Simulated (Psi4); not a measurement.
## Single-point calculation, with input and output: CH2NSn (charge −1)

The run: single-point calculation of CH2NSn, charge −1. Method and program: B2PLYP/def2-SVP, RKS, core potentials def2 (Psi4 1.11).

The geometry is that of the parent species in another charge or spin state. The geometry comes from this level: PBE0-D4/def2-TZVP.

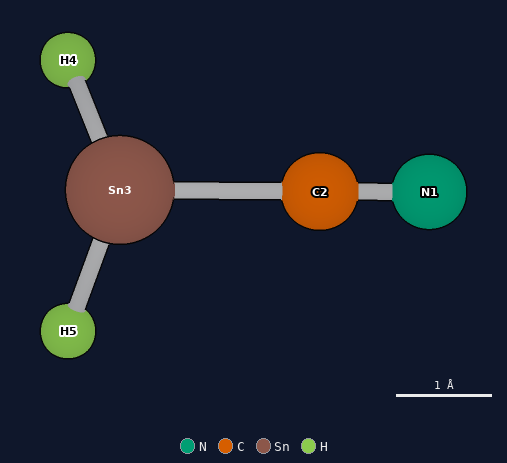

Figure 1. The structure (ball-and-stick view, seen on its broad side; atoms are numbered from 1 in the order of the input). Sticks mark near contacts.

**Input file (ch2nsn.py)**
```python
import psi4

psi4.set_memory(1600000000)
psi4.set_num_threads(1)
psi4.core.set_output_file('output.dat', False)

geom = psi4.geometry("""
-1 1
N      0.833800    -1.535700     1.665600
C      0.506000    -0.851500     0.796000
Sn     0.009600     0.331100    -0.886300
H     -1.648500     0.038200    -1.184000
H      0.349000     1.944400    -0.432600
units angstrom
symmetry c1
""")

psi4.set_options({
    'basis': 'def2-SVP',
    'reference': 'rks',
    'puream': True,
    'scf_type': 'df',
    'dft_radial_points': 99,
    'dft_spherical_points': 590,
    'num_frozen_docc': 6,
})

e_tot, wfn = psi4.energy("B2PLYP", molecule=geom, return_wfn=True)
print(f'total energy {e_tot:.8f} hartree = {e_tot * 27.211386:.5f} eV')
for k, v in sorted(psi4.core.scalar_variables().items()):
    print(f'{k:45s} {v:18.10f}')
```

Command:
```bash
python ch2nsn.py
```

**What the program printed**
```
=> Loading Basis Set <=

    Name: DEF2-SVP
    Role: ORBITAL
    Keyword: BASIS

    !!!  WARNING: ECP capability is in beta. Please check occupations closely.  !!!

         ---------------------------------------------------------
                                   SCF
                              RKS Reference
                        1 Threads,   1525 MiB Core
         ---------------------------------------------------------

  ==> Geometry <==

    Molecular point group: c1
    Full point group: C1

    Geometry (in Angstrom), charge = -1, multiplicity = 1:

       Center              X                  Y                   Z               Mass
    ------------   -----------------  -----------------  -----------------  -----------------
         N            0.714890822491    -1.603136112050     2.172783488986    14.003074004430
         C            0.387090822491    -0.918936112050     1.303183488986    12.000000000000
         SN          -0.109309177509     0.263663887950    -0.379116511014   119.902201630000
         H           -1.767409177509    -0.029236112050    -0.676816511014     1.007825032230
         H            0.230090822491     1.876963887950     0.074583488986     1.007825032230

  Running in c1 symmetry.

  Rotational constants: A =      3.10841  B =      0.09820  C =      0.09661 [cm^-1]
  Rotational constants: A =  93187.79463  B =   2944.07152  C =   2896.33817 [MHz]
  Nuclear repulsion =   94.907877767547262

  Charge       = -1
  Multiplicity = 1
  Electrons    = 38
  Nalpha       = 19
  Nbeta        = 19

  ==> Algorithm <==

  SCF Algorithm Type is DF.
  DIIS enabled.
  MOM disabled.
  Fractional occupation disabled.
  Guess Type is SAD.
  Energy threshold   = 1.00e-06
  Density threshold  = 1.00e-06
  Integral threshold = 1.00e-12

  ==> Primary Basis <==

  Basis Set: DEF2-SVP
    Blend: DEF2-SVP
    Number of shells: 28
    Number of basis functions: 64
    Number of Cartesian functions: 68
    Spherical Harmonics?: true
    Max angular momentum: 2

  Core potential: DEF2-SVP
    Number of shells: 4
    Number of ECP primitives: 18
    Number of ECP core electrons: 28
    Max angular momentum: 3

  ==> DFT Potential <==

   => LibXC <=

    Version 7.1.2

   => Composite Functional: B2PLYP <=

    B2PLYP Double Hybrid Exchange-Correlation Functional

    Deriv               =              1
    GGA                 =           TRUE
    Meta                =          FALSE

    Exchange Hybrid     =           TRUE
    MP2 Hybrid          =           TRUE

   => Exchange Functionals <=

    0.4700     XC_GGA_X_B88

   => Exact (HF) Exchange <=

    0.5300               HF

   => Correlation Functionals <=

    0.7300     XC_GGA_C_LYP

   => MP2 Correlation <=

    0.2700       MP2

   => LibXC Density Thresholds  <==

    XC_GGA_C_LYP:  1.00E-14
    XC_GGA_X_B88:  1.00E-15

   => Molecular Quadrature <=

    Radial Scheme          =       TREUTLER
    Pruning Scheme         =           NONE
    Nuclear Scheme         =       TREUTLER

    Blocking Scheme        =         OCTREE
    BS radius alpha        =              1
    Pruning alpha          =              1
    Radial Points          =             99
    Spherical Points       =            590
    Total Points           =         278332
    Total Blocks           =           2062
    Max Points             =            256
    Max Functions          =             64
    Weights Tolerance      =       1.00E-15

   => Loading Basis Set <=

    Name: (DEF2-SVP AUX)
    Role: JKFIT
    Keyword: DF_BASIS_SCF

  ==> Integral Setup <==

  DFHelper Memory: AOs need 0.015 GiB; user supplied 0.701 GiB.
  SCF_SUBTYPE=INCORE selected. In-core MEM_DF algorithm will be used.
  Using in-core AOs.

  ==> MemDFJK: Density-Fitted J/K Matrices <==

    J tasked:                   Yes
    K tasked:                   Yes
    wK tasked:                   No
    Memory [MiB]:               717
    Algorithm:                 Core
    Schwarz Cutoff:           1E-12
    Mask sparsity (%):       0.5371
    Fitting Condition:        1E-10

   => Auxiliary Basis Set <=

  Basis Set: (DEF2-SVP AUX)
    Blend: DEF2-UNIVERSAL-JKFIT
    Number of shells: 108
    Number of basis functions: 406
    Number of Cartesian functions: 531
    Spherical Harmonics?: true
    Max angular momentum: 5

  Cached 100.0% of DFT collocation blocks in 0.417 [GiB].

  Minimum eigenvalue in the overlap matrix is 3.7000154805E-03.
  Reciprocal condition number of the overlap matrix is 9.3235256425E-04.
    Using symmetric orthogonalization.

  ==> Pre-Iterations <==

  SCF Guess: Superposition of Atomic Densities via on-the-fly atomic UHF (no occupation information).

   -------------------------
    Irrep   Nso     Nmo
   -------------------------
     A         64      64
   -------------------------
    Total      64      64
   -------------------------

  ==> Iterations <==

                           Total Energy        Delta E     RMS |[F,P]|

   @DF-RKS iter SAD:  -305.74028508476817   -3.05740e+02   0.00000e+00
   @DF-RKS iter   1:  -307.62046840741397   -1.88018e+00   7.39157e-03 ADIIS/DIIS
   @DF-RKS iter   2:  -307.70785687582350   -8.73885e-02   5.74576e-03 ADIIS/DIIS
   @DF-RKS iter   3:  -307.77383727616780   -6.59804e-02   1.36479e-03 ADIIS/DIIS
   @DF-RKS iter   4:  -307.77693141634541   -3.09414e-03   6.11760e-04 ADIIS/DIIS
   @DF-RKS iter   5:  -307.77766993577779   -7.38519e-04   9.92624e-05 DIIS
   @DF-RKS iter   6:  -307.77770012211079   -3.01863e-05   2.34395e-05 DIIS
   @DF-RKS iter   7:  -307.77770306213426   -2.94002e-06   3.54479e-06 DIIS
   @DF-RKS iter   8:  -307.77770317856232   -1.16428e-07   1.01799e-06 DIIS
   @DF-RKS iter   9:  -307.77770318467742   -6.11510e-09   2.80347e-07 DIIS
  Energy and wave function converged.

  ==> Post-Iterations <==

   Electrons on quadrature grid:
      Ntotal   =   37.9999998518 ; deviation = -1.482e-07

    Orbital Energies [Eh]
    ---------------------

    Doubly Occupied:

       1A    -14.651544     2A    -10.455883     3A     -5.197364
       4A     -3.477635     5A     -3.474704     6A     -3.470293
       7A     -0.933574     8A     -0.929781     9A     -0.922958
      10A     -0.921471    11A     -0.919767    12A     -0.828735
      13A     -0.414282    14A     -0.289038    15A     -0.225553
      16A     -0.221959    17A     -0.214831    18A     -0.181762
      19A     -0.020555

    Virtual:

      20A      0.233653    21A      0.240728    22A      0.258803
      23A      0.309433    24A      0.331792    25A      0.345495
      26A      0.447088    27A      0.449179    28A      0.480496
      29A      0.634636    30A      0.647056    31A      0.659480
      32A      0.691807    33A      0.712346    34A      0.748403
      35A      0.840007    36A      0.846019    37A      0.917824
      38A      0.966973    39A      1.028087    40A      1.037711
      41A      1.150493    42A      1.150518    43A      1.268812
      44A      1.450511    45A      1.722720    46A      1.803276
      47A      1.822196    48A      1.887709    49A      1.935974
      50A      1.948779    51A      2.003526    52A      2.029867
      53A      2.097448    54A      2.238522    55A      2.596387
      56A      2.597454    57A      2.853245    58A      3.201874
      59A      3.202271    60A      3.648577    61A     14.949923
      62A     15.297007    63A     15.960295    64A     52.297764

    Final Occupation by Irrep:
              A
    DOCC [    19 ]
    NA   [    19 ]
    NB   [    19 ]

  @DF-RKS Final Energy:  -307.77770318467742

   => Energetics <=

    Nuclear Repulsion Energy =             94.9078777675472622
    One-Electron Energy =                -699.1928217005254282
    Two-Electron Energy =                 311.5238634491041694
    DFT Exchange-Correlation Energy =     -15.0166227008034028
    Empirical Dispersion Energy =           0.0000000000000000
    VV10 Nonlocal Energy =                  0.0000000000000000
    Total Energy =                       -307.7777031846774207

Computation Completed

Properties will be evaluated at   0.000000,   0.000000,   0.000000 [a0]

Properties computed using the SCF density matrix

 Multipole Moments:

 ------------------------------------------------------------------------------------
     Multipole            Electronic (a.u.)      Nuclear  (a.u.)        Total (a.u.)
 ------------------------------------------------------------------------------------

 L = 1.  Multiply by 2.5417464519 to convert [e a0] to [Debye]
 Dipole X            :         -6.9166269            6.3960812           -0.5205456
 Dipole Y            :         18.0021469          -17.1723876            0.8297593
 Dipole Z            :        -27.3432785           26.6182836           -0.7249949
 Magnitude           :                                                    1.2186410

 ------------------------------------------------------------------------------------

	total time  =          9 seconds =       0.15 minutes

   => Loading Basis Set <=

    Name: (DEF2-SVP AUX)
    Role: RIFIT
    Keyword: DF_BASIS_MP2

	 --------------------------------------------------------
	                          DF-MP2
	      2nd-Order Density-Fitted Moller-Plesset Theory
	              RMP2 Wavefunction,   1 Threads

	 --------------------------------------------------------

   => Auxiliary Basis Set <=

  Basis Set: (DEF2-SVP AUX)
    Blend: DEF2-SVP-RI
    Number of shells: 74
    Number of basis functions: 238
    Number of Cartesian functions: 285
    Spherical Harmonics?: true
    Max angular momentum: 4

	 --------------------------------------------------------
	                 NBF =    64, NAUX =   238
	 --------------------------------------------------------
	   CLASS    FOCC     OCC    AOCC    AVIR     VIR    FVIR
	   PAIRS       6      19      13      45      45       0
	 --------------------------------------------------------

	-----------------------------------------------------------
	 ==================> DF-MP2 Energies <====================
	-----------------------------------------------------------
	 Reference Energy          =    -307.7777031846774207 [Eh]
	 Singles Energy            =      -0.0000000000000000 [Eh]
	 Same-Spin Energy          =      -0.1274440175320421 [Eh]
	 Opposite-Spin Energy      =      -0.3692651061305272 [Eh]
	 Correlation Energy        =      -0.4967091236625693 [Eh]
	 Total Energy              =    -308.2744123083400041 [Eh]
	-----------------------------------------------------------
	 ================> DF-SCS-MP2 Energies <==================
	-----------------------------------------------------------
	 SCS Same-Spin Scale       =       0.3333333333333333 [-]
	 SCS Opposite-Spin Scale   =       1.2000000000000000 [-]
	 SCS Same-Spin Energy      =      -0.0424813391773474 [Eh]
	 SCS Opposite-Spin Energy  =      -0.4431181273566326 [Eh]
	 SCS Correlation Energy    =      -0.4855994665339800 [Eh]
	 SCS Total Energy          =    -308.2633026512114043 [Eh]
	-----------------------------------------------------------

    B2PLYP Energy Summary
    ---------------------
    DFT Reference Energy                  =  -307.7777031846774207
    Scaled MP2 Correlation                =    -0.1341114633888937
    @Final double-hybrid DFT total energy =  -307.9118146480662972

	total time  =          0 seconds =       0.00 minutes
```

**Standard output**
```
total energy -307.91181465 hartree = -8378.70724 eV
B2PLYP DOUBLE-HYBRID CORRECTION ENERGY             -0.1341114634
B2PLYP TOTAL ENERGY                              -307.9118146481
CURRENT ENERGY                                   -307.9118146481
CURRENT REFERENCE ENERGY                         -307.7777031847
DD SOLVATION ENERGY                                 0.0000000000
DFT FUNCTIONAL TOTAL ENERGY                      -307.7777031847
DFT TOTAL ENERGY                                 -307.9118146481
DFT VV10 ENERGY                                     0.0000000000
DFT XC ENERGY                                     -15.0166227008
DOUBLE-HYBRID CORRECTION ENERGY                    -0.1341114634
GRID ELECTRONS ALPHA                               18.9999999259
GRID ELECTRONS BETA                                18.9999999259
GRID ELECTRONS TOTAL                               37.9999998518
NUCLEAR REPULSION ENERGY                           94.9078777675
ONE-ELECTRON ENERGY                              -699.1928217005
PCM POLARIZATION ENERGY                             0.0000000000
PE ENERGY                                           0.0000000000
SCF ITERATION ENERGY                             -307.7777031847
SCF ITERATIONS                                      9.0000000000
SCF TOTAL ENERGY                                 -307.7777031847
TWO-ELECTRON ENERGY                               311.5238634491
XC GRID RADIAL POINTS                              99.0000000000
XC GRID SPHERICAL POINTS                          590.0000000000
XC GRID TOTAL POINTS                           278332.0000000000
```

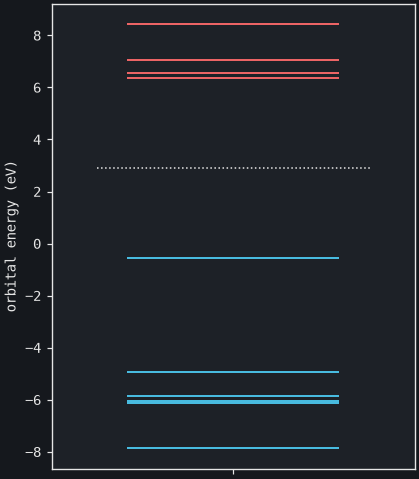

Figure 2. Orbital energies near the frontier; the dotted line parts filled from empty levels, and levels within 0.02 eV of each other stand side by side. Highest filled −0.56 eV, lowest empty 6.36 eV, 6.92 eV apart.

**Key numbers**

| quantity | value |
| --- | --- |
| outcome | converged |
| total energy | −307.911815 hartree |
| SCF energy | −307.777703 hartree |
| basis functions | 64 |
| HOMO | −0.56 eV |
| LUMO | 6.36 eV |
| hardware | 1 thread of AMD EPYC (Zen 3), 16 GiB of memory available, shared host |
| wall time | 13 s |
| peak memory | 0.65 GiB |
